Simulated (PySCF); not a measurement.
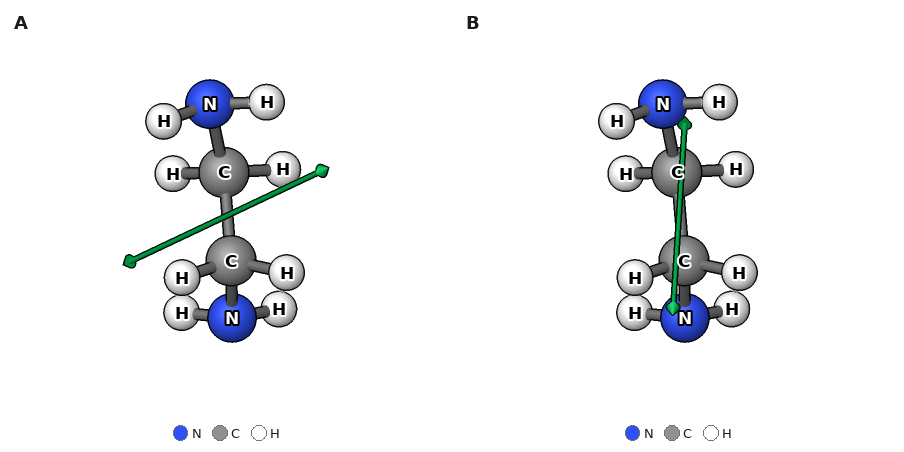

The double arrows show the directions of two transition dipoles from the ground state (lengths mean nothing). Geometry: a frame of a GFN2-xTB molecular-dynamics simulation, not a minimum. Level of theory: TDDFT PBE0/def2-SVPD, vertical, gas phase, core orbitals frozen in the response (PySCF 2.14.0).

One belongs to singlet state 2 and one to singlet state 3. Which is which?

A: state 3, 6.89 eV (180 nm), oscillator strength 0.019, mainly HOMO → LUMO+2 (weight 0.85).
B: state 2, 6.23 eV (199 nm), oscillator strength 0.048, mainly HOMO → LUMO+1 (weight 0.91).

Timing: the TDDFT PBE0/def2-SVPD run behind this (12 atoms in its input) took 16 s of wall time on one thread of Arm Neoverse N1, with a peak memory of 0.58 GiB. The host was shared with other jobs, which can slow a run.
